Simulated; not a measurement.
# A ladder of settings on twisted graphene double bilayer, 21.79° (56 atoms)

Aim: see how far forces and energy of twisted graphene double bilayer, 21.79° (56 atoms) move when the settings change, and what each change costs.

Main program and level: unnamed code; Kohn-Sham DFT, PBE+D3(BJ), PAW (set soft_2), plane waves.

## 1. Starting point

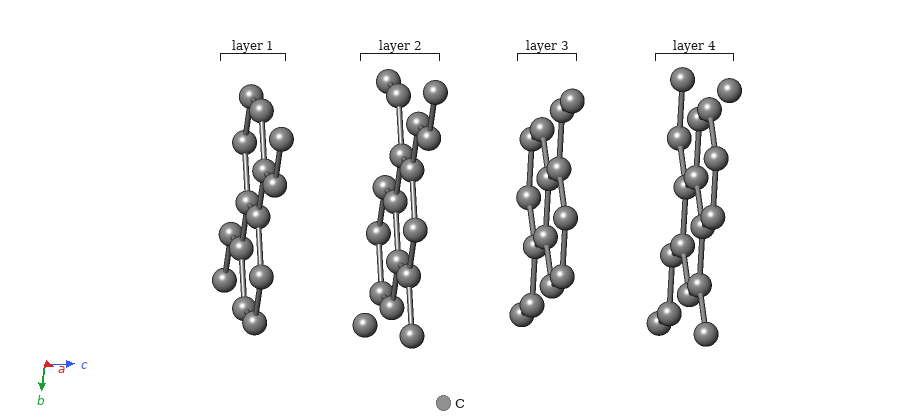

The starting structure, seen from the side, with the c axis across the page (carbon grey). Bonds to atoms that aren't drawn are left out. Some periodic images of atoms are drawn too.

The cell holds 56 atoms: 56 C. Cell: a = 6.508 Å, b = 6.509 Å, c = 24.080 Å, α = 90.0°, β = 90.0°, γ = 120.0°. It derives from C (graphene). Graphene (a = 2.46 Å) under graphene (a = 2.46 Å), double bilayer, commensurate cell of 7 unit cells a layer, twist 21.79 deg; facing planes 3.44, 3.32, 3.32 Å apart as built; 14 Å of vacuum; minimised with a classical potential. Regions: layer 1, 14 atoms (14 C); layer 2, 14 atoms (14 C); layer 3, 14 atoms (14 C); layer 4, 14 atoms (14 C). Vacuum lies along c.

Limits known from the start: The cell is under 6 Å thick along two periodic directions, so every atom has periodic images of itself close by, which move with it.

## 2. Plane-wave single point

This run is the reference for what follows, at a cutoff of 420 eV.

File input.yaml:

```yaml
crystal:
  lattice:
    - [6.5085, 0.0, 0.0]
    - [-3.25425, 5.63653, 0.0]
    - [0.0, 0.0, 24.08]
  atoms:
    - { symbol: C, position: [0.19048, 0.2381, 0.29125] }
    - { symbol: C, position: [0.2381, 0.04762, 0.29122] }
    - { symbol: C, position: [0.33333, 0.66667, 0.29125] }
    - { symbol: C, position: [0.38095, 0.47619, 0.29122] }
    - { symbol: C, position: [0.47619, 0.09524, 0.29125] }
    - { symbol: C, position: [0.52381, 0.90476, 0.29122] }
    - { symbol: C, position: [0.61905, 0.52381, 0.29125] }
    - { symbol: C, position: [0.66667, 0.33333, 0.29122] }
    - { symbol: C, position: [0.7619, 0.95238, 0.29125] }
    - { symbol: C, position: [0.80952, 0.7619, 0.29122] }
    - { symbol: C, position: [0.90476, 0.38095, 0.29125] }
    - { symbol: C, position: [0.95238, 0.19048, 0.29122] }
    - { symbol: C, position: [0.04762, 0.80952, 0.29125] }
    - { symbol: C, position: [0.09524, 0.61905, 0.29122] }
    - { symbol: C, position: [0.38095, 0.47619, 0.43138] }
    - { symbol: C, position: [0.42857, 0.28571, 0.43131] }
    - { symbol: C, position: [0.52382, 0.90477, 0.43138] }
    - { symbol: C, position: [0.57143, 0.71429, 0.43133] }
    - { symbol: C, position: [0.66667, 0.33334, 0.43133] }
    - { symbol: C, position: [0.7143, 0.14287, 0.43131] }
    - { symbol: C, position: [0.80952, 0.76191, 0.43136] }
    - { symbol: C, position: [0.85714, 0.57143, 0.43131] }
    - { symbol: C, position: [0.95239, 0.19048, 0.43136] }
    - { symbol: C, position: [0.0, 0.0, 0.43136] }
    - { symbol: C, position: [0.09524, 0.61906, 0.43138] }
    - { symbol: C, position: [0.14286, 0.42858, 0.43133] }
    - { symbol: C, position: [0.2381, 0.04762, 0.43136] }
    - { symbol: C, position: [0.28572, 0.85714, 0.43133] }
    - { symbol: C, position: [0.38095, 0.90476, 0.57117] }
    - { symbol: C, position: [0.33333, 0.66667, 0.5711] }
    - { symbol: C, position: [0.2381, 0.19048, 0.57115] }
    - { symbol: C, position: [0.19047, 0.95238, 0.57113] }
    - { symbol: C, position: [0.52381, 0.61905, 0.57117] }
    - { symbol: C, position: [0.4762, 0.38096, 0.57114] }
    - { symbol: C, position: [0.80952, 0.04761, 0.57115] }
    - { symbol: C, position: [0.76191, 0.80953, 0.57113] }
    - { symbol: C, position: [0.66667, 0.33333, 0.5712] }
    - { symbol: C, position: [0.61904, 0.09524, 0.57114] }
    - { symbol: C, position: [0.95239, 0.7619, 0.57115] }
    - { symbol: C, position: [0.90476, 0.5238, 0.57114] }
    - { symbol: C, position: [0.09524, 0.47619, 0.57117] }
    - { symbol: C, position: [0.04762, 0.23809, 0.57113] }
    - { symbol: C, position: [0.61905, 0.09524, 0.71128] }
    - { symbol: C, position: [0.57143, 0.85715, 0.71124] }
    - { symbol: C, position: [0.4762, 0.38096, 0.71128] }
    - { symbol: C, position: [0.42858, 0.14286, 0.71124] }
    - { symbol: C, position: [0.76191, 0.80953, 0.71127] }
    - { symbol: C, position: [0.71429, 0.57143, 0.71124] }
    - { symbol: C, position: [0.04762, 0.2381, 0.71127] }
    - { symbol: C, position: [0.0, 0.0, 0.71124] }
    - { symbol: C, position: [0.90477, 0.52381, 0.71128] }
    - { symbol: C, position: [0.85715, 0.28572, 0.71124] }
    - { symbol: C, position: [0.19048, 0.95238, 0.71127] }
    - { symbol: C, position: [0.14286, 0.71429, 0.71124] }
    - { symbol: C, position: [0.33334, 0.66667, 0.71127] }
    - { symbol: C, position: [0.28572, 0.42858, 0.71124] }
kpoints:
  mp_grid: { grid: [3, 3, 1] }
hamiltonian:
  xc: pbe
  dispersion: d3bj
scf:
  occupations: { method: gaussian, width: 0.025 }
output:
  forces: true
  populations: intrinsic
  dos:
    method: { smearing: { sigma: 0.1 } }
    de: 0.1
    projected:
      site_lists:
        C: [C]
        layer_1: [0, 1, 2, 3, 4, 5, 6, 7, 8, 9, 10, 11, 12, 13]
        layer_2: [14, 15, 16, 17, 18, 19, 20, 21, 22, 23, 24, 25, 26, 27]
        layer_3: [28, 29, 30, 31, 32, 33, 34, 35, 36, 37, 38, 39, 40, 41]
        layer_4: [42, 43, 44, 45, 46, 47, 48, 49, 50, 51, 52, 53, 54, 55]
  eigenvalues: true
  write_density: true
  write_potential: true
  volumetric_format: npy
  elf: true
```

On the command line:

```console
$ dft run input.yaml --threads 4 --pin off --max-ram 8192MiB --backend cpu --events-out ev --progress --plain --runs-dir out
```

Numbers of over 12 decimals in the logs are rounded to 6 here.

Output:

```text
Warning: the atoms were moved onto the symmetric positions of the space group found under crystal.symmetry.tolerance 1.0e-5 (fractional; no operation is sought that the atoms, as they stand in a round, miss by more than twice it, and no atom is moved by as much as it), and the run uses the moved positions. [...]
Engine: dft, aarch64-unknown-linux-gnu
Pseudopotentials: kind: paw
Pseudopotential: C, paw, valence charge 4, recommended cutoff 420 eV (normal), C.paw
[... 5 lines on functional and potentials left out ...]
Crystal: 56 atoms, lattice volume = 883.383 Å³
Basis set: ecut = 420 eV, 17229 PW (Γ), exchange–correlation on 90×90×324 points (8 copies of the dense FFT grid, shifted against one another)
Bands: 168, of which v1, the nominal top of the filled ones, is band 112 counted from 1 (111 counted from 0)
Symmetry: 3 space group operations
Space group: P3 (ITA 143), of the structure as read, at distance tolerance 9.6e-5 Å
k-points: 3 of 9 (time reversal used)
[... 3 lines on functional and potentials left out ...]
Initial density: superposition of atomic densities (neutral atoms: chi_scale 0, normalization atom), corrected by the library's trained network
Initial wavefunctions: pseudopotential atomic-orbital guess
Functional: x = pbe(κ = 0.804, μ = 0.219515), c = pbe(β = 0.066725)
SCF iter   1: F=—  HF=-14059.368165 eV  |F-HF|=—  |Δ(HF+E_count)|=         —  Δρ=3.55e-3  dr2=5.28e-1  ethr=1.77e-3  ⟨swp⟩=11.3  Hψ=3334  notcnv=0  defer=80
preconditioner: auto → LDOS  [insulator: Δε(μ)=0.045 eV  Ē_g=15.136 eV  σ=0.025 eV  W_gap=0.80  n_scr=148 (ndim 8)  ℏωp=18.7 eV  f_vac=0.438  D(μ)=17.56/eV (n_scr^D=80)  ε∞_Penn≈2.5  β→1.0]
SCF iter   2: F=—  HF=-14059.363089 eV  |F-HF|=—  |Δ(HF+E_count)|=   5.08e-3  Δρ=2.32e-3  dr2=4.43e-1  ethr=2.36e-4  ⟨swp⟩=2.3  Hψ=604  notcnv=0  defer=138
SCF iter   3: F=—  HF=-14059.359944 eV  |F-HF|=—  |Δ(HF+E_count)|=   3.14e-3  Δρ=7.09e-4  dr2=3.65e-2  ethr=1.98e-4  ⟨swp⟩=1.7  Hψ=368  notcnv=0  defer=142
SCF iter   4: F=—  HF=-14059.359995 eV  |F-HF|=—  |Δ(HF+E_count)|=   5.09e-5  Δρ=2.01e-4  dr2=3.37e-4  ethr=1.63e-5  ⟨swp⟩=1.7  Hψ=362  notcnv=0  defer=146
SCF iter   5: F=—  HF=-14059.360034 eV  |F-HF|=—  |Δ(HF+E_count)|=   3.88e-5  Δρ=1.02e-4  dr2=8.69e-5  ethr=1.50e-7  ⟨swp⟩=2.0  Hψ=692  notcnv=0  defer=146
SCF iter   6: F=—  HF=-14059.360321 eV  |F-HF|=—  |Δ(HF+E_count)|=   2.87e-4  Δρ=3.15e-5  dr2=1.70e-5  ethr=3.88e-8  ⟨swp⟩=2.3  Hψ=728  notcnv=0  defer=146
SCF iter   7: F=—  HF=-14059.360323 eV  |F-HF|=—  |Δ(HF+E_count)|=   2.42e-6  Δρ=2.17e-5  dr2=7.96e-6  ethr=7.60e-9  ⟨swp⟩=1.0  Hψ=358  notcnv=0  defer=146
SCF iter   8: F=—  HF=-14059.360324 eV  |F-HF|=—  |Δ(HF+E_count)|=   5.72e-7  Δρ=1.58e-5  dr2=4.00e-6  ethr=3.55e-9  ⟨swp⟩=1.7  Hψ=382  notcnv=0  defer=146
SCF iter   9: F=—  HF=-14059.360324 eV  |F-HF|=—  |Δ(HF+E_count)|=   5.46e-7  Δρ=1.22e-5  dr2=1.92e-6  ethr=1.79e-9  ⟨swp⟩=2.0  Hψ=539  notcnv=0  defer=146
SCF iter  10: F=—  HF=-14059.360325 eV  |F-HF|=—  |Δ(HF+E_count)|=   6.17e-7  Δρ=3.80e-6  dr2=4.38e-7  ethr=8.59e-10  ⟨swp⟩=2.0  Hψ=633  notcnv=0  defer=146
SCF iter  11: F=-14059.360325 eV  HF=-14059.360325 eV  |F-HF|=1.47e-8  |Δ(HF+E_count)|=   4.33e-7  Δρ=1.41e-6  dr2=4.91e-8  ethr=4.46e-11  ⟨swp⟩=31.0  Hψ=5383  notcnv=0
SCF 1 converged in 11 iterations: F = -14059.360325 eV  dr2 = 4.91e-8
  greatest PAW one-centre occupation: 0.674 electrons in one spin orbital (limit 2), on the C atom at site 26 (counted from 0), in its partial waves of l = 0
WARN: The output density's exchange-correlation potential varies sharply where the density is thin. Do not read a vacuum level from v_tot or v_xc, or from such a field of the output density. On a cell that repeats whose density bears no net charge and no dipole along the vacuum's axis use v_es (v_loc + v_h of the components); [...]
SCF converged after 11 iterations
Free energy (F): -14059.360325 eV
Harris-Foulkes:  -14059.360325 eV  (|F-HF|=1.47e-8)
Internal energy: -14059.347801 eV  (E = F + TS)
E sigma→0 (E₀):  -14059.354063 eV
Entropy (-TS):   -0.012524 eV (-0.224 meV/atom)
Fermi energy:    2.031990 eV
--- Per-component energies (eV) ---
  E_band       = -1592.777109
  E_kinetic    = 5102.140155
  E_local      = -111361.646139  (includes V_loc(G=0)·N_el)
  E_nonlocal   = 1531.620023
  E_hartree    = 53424.738527
  E_xc         = -2691.036047
  E_vxc        = -3332.027623  (∫ρ·V_xc dr)
  E_paw        = -5564.330064  (= ΣΔE_a)
  E_vpaw       = -382.295634  (= ΣTr[D̂ρ^β])
  E_aug_tail   = 0.000424  (compensation charges beyond the density's cutoff)
  E_ewald      = 45506.849621
  E_disp       = -7.684301  (pairwise vdW)
  E_smearing   = -0.012524  (= −TS)
  E_closure    = -0.000000  (closes the sum)
  Σ components = -14059.360325   (vs F -14059.360325, Δ=0.00e0)
--- Forces (eV/Å), atoms counted from 1 ---
  atom   1  C     -0.00099786    -0.00075303    -0.02628787
  atom   2  C     -0.00123564    -0.00080889     0.04547969
  atom   3  C      0.00000000     0.00000000    -0.02582159
  atom   4  C      0.00167889     0.00013469     0.04457490
  atom   5  C      0.00127274    -0.00095672    -0.02653682
  atom   6  C     -0.00095609     0.00138662     0.04457490
  atom   7  C     -0.00146491    -0.00062387    -0.02653682
  atom   8  C      0.00000000    -0.00000000     0.04592356
  atom   9  C      0.00115107    -0.00048766    -0.02628787
  atom  10  C     -0.00008270     0.00147454     0.04547969
  atom  11  C      0.00019217     0.00158059    -0.02653682
  atom  12  C      0.00131834    -0.00066565     0.04547969
  atom  13  C     -0.00015321     0.00124069    -0.02628787
  atom  14  C     -0.00072280    -0.00152131     0.04457490
[...]
atom  55  C     -0.00000000    -0.00000000    -0.04418008
  atom  56  C     -0.00034586     0.00043382     0.02719539
  max |Σ_I F_I| component: 4.93e-6 eV/Å
--- Band table (eV) ---
  k-point 0: bands = ["-17.6277", "-17.5718", "-17.4814", "-17.3911", [... 152 levels ...], "10.4186", "10.4187", "10.4187", "10.4630", "10.4630", "10.4631", "10.4631", "10.9810", "10.9810", "10.9818", "10.9836", "10.9836"]
  k-point 1: bands = ["-17.2492", "-17.1949", "-17.1065", "-17.0179", [... 152 levels ...], "9.8852", "9.9240", "9.9694", "10.1583", "10.1704", "10.4657", "10.6130", "10.6885", "10.7045", "10.7600", "10.8654", "10.8670"]
  k-point 2: bands = ["-16.4975", "-16.4975", "-16.4962", "-16.4462", [... 152 levels ...], "10.3959", "10.3993", "10.4063", "10.4081", "10.4095", "10.4668", "10.4713", "10.4747", "10.4917", "10.5143", "10.5173", "10.5508"]
--- intrinsic populations: 56 sites ---
  site symbol       q [e]
     0      C      4.0003
     1      C      3.9985
     2      C      4.0003
[...]
55      C      4.0003
  spilling = 0.000000 (of n_electrons = 224.000000)
```

Run time: 22 s. Hardware: 4 threads of Arm Neoverse V2, shared host; peak memory 2 GiB.

The program notes that positions were snapped to a detected symmetry and the exchange-correlation potential is rough where the density is thin.

Read from the output:

- free energy: -14059.3603 eV
- free energy per atom: -251.0600 eV/atom
- SCF cycles: 11
- r.m.s. force component: 0.02493 eV/Å
- longest force: 0.07134 eV/Å
- Fermi energy: 2.032 eV
- levels partly filled by over 2 per cent: 4
- potential in mid-vacuum, over the Fermi level: 4.254 eV
- potential 4.5 Å over the upper face: 4.254 eV
- potential 4.5 Å under the lower face: 4.254 eV

The r.m.s. force component of 0.025 eV/Å sets the scale for the differences below.

## 3. Isolated slab (cell lengthened by the program)

Periodic images along the normal couple through the vacuum; this run cuts them off.

input.yaml: that of step 2 with these lines changed.

```diff
@@ -7,2 +7,3 @@
     [... the 56 atom lines of step 2 ...]
+  periodic: [true, true, false]
 kpoints:
@@ -16,3 +17,3 @@
   forces: true
-  populations: intrinsic
+  populations: true
   dos:
@@ -31,2 +32 @@
   volumetric_format: npy
-  elf: true
```

Output:

```text
Warning: crystal.periodic: the lattice vector that does not repeat stood 0.000° off the slab's normal, 24.080 Å along it as the deck builds it. The run solves the slab on a vector along the normal, 44.030 Å long, with every atom where it was (on the deck's vector they left 13.96 Å outside them, and the widest stretch free of ions among them is 3.37 Å). [...]
[...]
crystal.periodic: the lattice vector that does not repeat stood 0.000° off the slab's normal, 24.080 Å along it as the deck builds it. The run solves the slab on a vector along the normal, 44.030 Å long, with every atom where it was (on the deck's vector they left 13.96 Å outside them, [...]
[...]
Crystal: 56 atoms, lattice volume = 1615.259 Å³
Basis set: ecut = 420 eV, 31455 PW (Γ), exchange–correlation on 90×90×600 points (8 copies of the dense FFT grid, shifted against one another)
Bands: 168, of which v1, the nominal top of the filled ones, is band 112 counted from 1 (111 counted from 0)
Symmetry: 3 space group operations
[...]
k-points: 3 of 9 (time reversal used)
[...]
SCF iter   1: F=—  HF=-14059.358341 eV  |F-HF|=—  |Δ(HF+E_count)|=         —  Δρ=2.60e-3  dr2=5.45e-1  ethr=1.77e-3  ⟨swp⟩=18.7  Hψ=4822  notcnv=0  defer=85
[...]
SCF iter  11: F=—  HF=-14059.350393 eV  |F-HF|=—  |Δ(HF+E_count)|=   9.88e-7  Δρ=2.77e-6  dr2=2.31e-7  ethr=4.17e-10  ⟨swp⟩=3.0  Hψ=749  notcnv=0  defer=146
SCF iter  12: F=-14059.350393 eV  HF=-14059.350393 eV  |F-HF|=8.27e-8  |Δ(HF+E_count)|=   4.62e-7  Δρ=1.05e-6  dr2=5.39e-8  ethr=4.46e-11  ⟨swp⟩=46.7  Hψ=7635  notcnv=0
SCF 1 converged in 12 iterations: F = -14059.350393 eV  dr2 = 5.39e-8
[...]
SCF converged after 12 iterations
Free energy (F): -14059.350393 eV
[...]
Internal energy: -14059.337869 eV  (E = F + TS)
E sigma→0 (E₀):  -14059.344131 eV
Entropy (-TS):   -0.012524 eV (-0.224 meV/atom)
Fermi energy:    -4.254348 eV
[...]
Σ components = -14059.350393   (vs F -14059.350393, Δ=0.00e0)
--- Forces (eV/Å), atoms counted from 1 ---
  atom   1  C     -0.00099651    -0.00075255    -0.02618916
  atom   2  C     -0.00123720    -0.00080804     0.04561592
  atom   3  C     -0.00000000     0.00000000    -0.02572570
  atom   4  C      0.00167729     0.00013405     0.04471444
[...]
atom  56  C     -0.00034421     0.00043289     0.02709582
  max |Σ_I F_I| component: 4.29e-6 eV/Å
--- Band table (eV) ---
[...]
° read free of the cell's end (the report's vacuum.weakly_bound_levels)
  °? not known for the slab's own: over its row's bound_up_to_ev there, or no deeper under its free states than its continued_xc_part_ev in size
--- Löwdin populations: 56 sites ---
  site symbol       q [e]
     0      C      3.9614
     1      C      3.9595
     2      C      3.9614
[...]
55      C      3.9614
  spilling = 0.009211 (of n_electrons = 224.000000)
```

Run time: 49 s. Hardware: 4 threads; peak memory 3.4 GiB; 3.2 min of CPU time.

The program notes that it set the height of the cell itself.

Forces differ from the reference by 0.05 meV/Å r.m.s.; the energy by +0.18 meV/atom. It took 49 s and 12 cycles; the reference's time can't be set against it, since the two runs asked for unlike analyses.

The run gave:

| Property | Result |
| --- | --- |
| free energy | -14059.3504 eV |
| free energy per atom | -251.0598 eV/atom |
| SCF cycles | 12 |
| r.m.s. force component | 0.02495 eV/Å |
| longest force | 0.07136 eV/Å |
| Fermi energy | -4.254 eV |
| levels partly filled by over 2 per cent | 4 |
| potential 4.5 Å over the upper face | 4.254 eV |
| potential 4.5 Å under the lower face | 4.254 eV |
| spilling of the projection | 0.009211 |

Length of the force by element:

| element | coordination | atoms | mean length of the force (eV/Å) | spread | least | most |
| --- | --- | --- | --- | --- | --- | --- |
| C | all | 56 | 0.0397 | 0.0172 | 0.007 | 0.0714 |

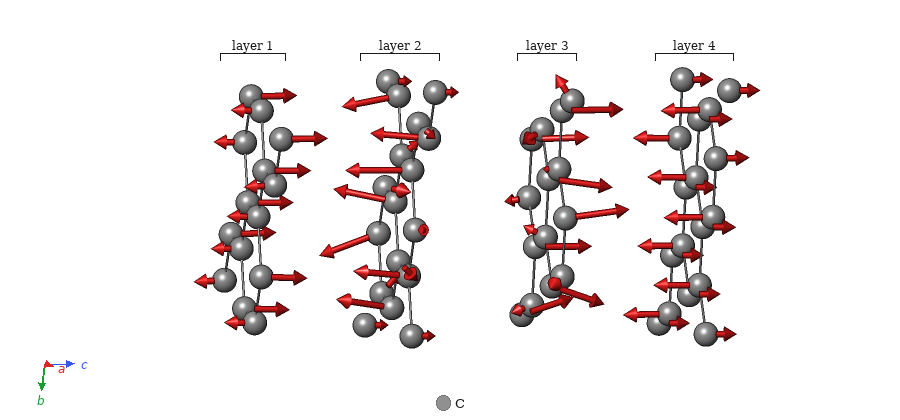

Forces as arrows; the longest in the cell is 0.0714 eV/Å. Bonds to atoms that aren't drawn are left out. Some periodic images of atoms are drawn too.

The mean of these charges, 0.037 e, is only the charge that the projection spills.

Löwdin charges by element (they lack the spilled electrons, 0.037 e an atom on average):

| element | coordination | atoms | mean charge (e) | spread | least | most |
| --- | --- | --- | --- | --- | --- | --- |
| C | all | 56 | 0.0368 | 0.003 | 0.0322 | 0.0405 |

By region:

| region | atoms | mean length of the force (eV/Å) |
| --- | --- | --- |
| layer 1 | 14 | 0.036 |
| layer 2 | 14 | 0.043 |
| layer 3 | 14 | 0.042 |
| layer 4 | 14 | 0.037 |

Density of states as counts of states in windows of 1 eV (from the Fermi level), total and the larger projections:

| from (eV) | to (eV) | total | C p | layer 4 | layer 1 | layer 2 | layer 3 | C s |
| --- | --- | --- | --- | --- | --- | --- | --- | --- |
| -14 | -13 | 4.3 | 2.0 | 1.0 | 1.0 | 1.1 | 1.1 | 2.3 |
| -13 | -12 | 14.7 | 9.6 | 3.7 | 3.7 | 3.6 | 3.6 | 5.0 |
| -12 | -11 | 6.7 | 4.5 | 1.7 | 1.7 | 1.6 | 1.6 | 2.1 |
| -11 | -10 | 9.4 | 7.0 | 2.3 | 2.3 | 2.3 | 2.3 | 2.3 |
| -10 | -9 | 12.6 | 10.1 | 3.1 | 3.1 | 3.1 | 3.1 | 2.3 |
| -9 | -8 | 10.3 | 8.6 | 2.4 | 2.4 | 2.7 | 2.7 | 1.6 |
| -8 | -7 | 16.2 | 14.6 | 4.2 | 4.2 | 3.8 | 3.8 | 1.4 |
| -7 | -6 | 27.9 | 26.3 | 6.9 | 6.9 | 7.0 | 7.0 | 1.4 |
| -6 | -5 | 17.8 | 17.5 | 4.0 | 4.0 | 4.8 | 4.8 | 0.2 |
| -5 | -4 | 18.6 | 18.1 | 5.2 | 5.2 | 4.1 | 4.1 | 0.4 |
| -4 | -3 | 14.9 | 14.8 | 3.3 | 3.3 | 4.1 | 4.1 | 0.0 |
| -3 | -2 | 11.9 | 11.9 | 3.2 | 3.2 | 2.7 | 2.7 | 0.0 |
| -2 | -1 | 7.0 | 6.9 | 1.6 | 1.6 | 1.8 | 1.8 | 0.0 |
| -1 | 0 | 1.7 | 1.7 | 0.4 | 0.4 | 0.4 | 0.4 | 0.0 |
| 0 | 1 | 1.9 | 1.9 | 0.5 | 0.5 | 0.5 | 0.5 | 0.0 |
| 1 | 2 | 7.2 | 7.0 | 1.9 | 1.9 | 1.6 | 1.6 | 0.0 |
| 2 | 3 | 14.1 | 13.6 | 3.3 | 3.3 | 3.5 | 3.5 | 0.0 |
| 3 | 4 | 3.5 | 2.4 | 0.6 | 0.6 | 0.6 | 0.6 | 0.0 |
| 4 | 5 | 8.9 | 5.7 | 1.5 | 1.5 | 1.4 | 1.4 | 0.0 |

Between -20 and -14 eV lie 50 more states.

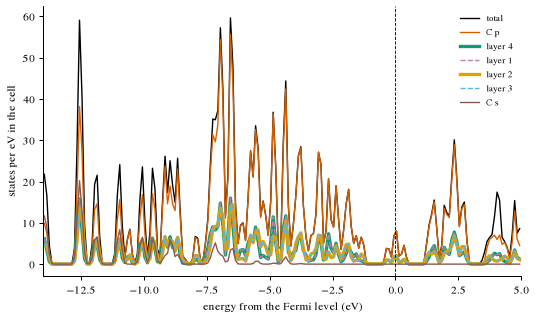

Total and projected density of states, with the broadening of the input.

The levels nearest the highest filled one (over half full), pooled over k-points and spins:

| level less the highest filled one (eV) | occupation |
| --- | --- |
| -1.57 | 2 |
| -1.33 | 2 |
| -0.311 | 2 |
| -0.311 | 2 |
| 0 | 1.04 |
| 0 | 1.04 |
| 0.0016 | 0.963 |
| 0.0017 | 0.963 |
| 0.330 | 0 |
| 0.330 | 0 |
| 1.30 | 0 |
| 1.44 | 0 |

Planar average of the electrostatic potential energy along the normal, with the Fermi level as zero, after a running mean with a triangular window 4 Å wide at its base:

| height (Å) | potential energy (eV) |
| --- | --- |
| 0.0 | 4.25 |
| 1.8 | 4.25 |
| 3.5 | 4.24 |
| 5.3 | 1.22 |
| 7.0 | -9.21 |
| 8.8 | -2.39 |
| 10.6 | -8.96 |
| 12.3 | -2.70 |
| 14.1 | -8.39 |
| 15.9 | -3.14 |
| 17.6 | -7.59 |
| 19.4 | 3.50 |
| 21.1 | 4.25 |
| 22.7 | 4.25 |
| 24.5 | 4.25 |
| 26.3 | 4.25 |
| 28.0 | 4.25 |
| 29.8 | 4.25 |
| 31.6 | 4.25 |
| 33.3 | 4.25 |
| 35.1 | 4.25 |
| 36.8 | 4.25 |
| 38.6 | 4.25 |
| 40.4 | 4.25 |
| 42.1 | 4.25 |
| 43.9 | 4.25 |

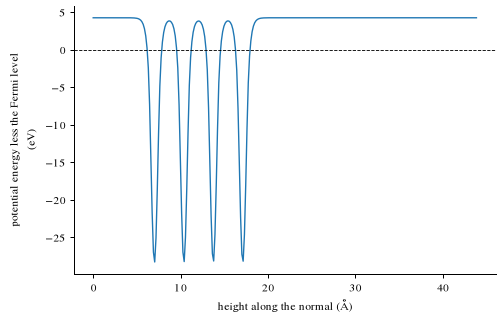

Planar average of the electrostatic potential energy; the dashed line is the Fermi level.

[end of part 1 of 3]

[Logs are printed without paths, hosts, clocks, repeated set-up lines and the standing remarks that a program may print on its own settings, such as how far it seeks lower states.]

[Hosts, paths, dates, database ids (printed as entryN), source tags and the programs' standing remarks are cut or masked in the printed files.]
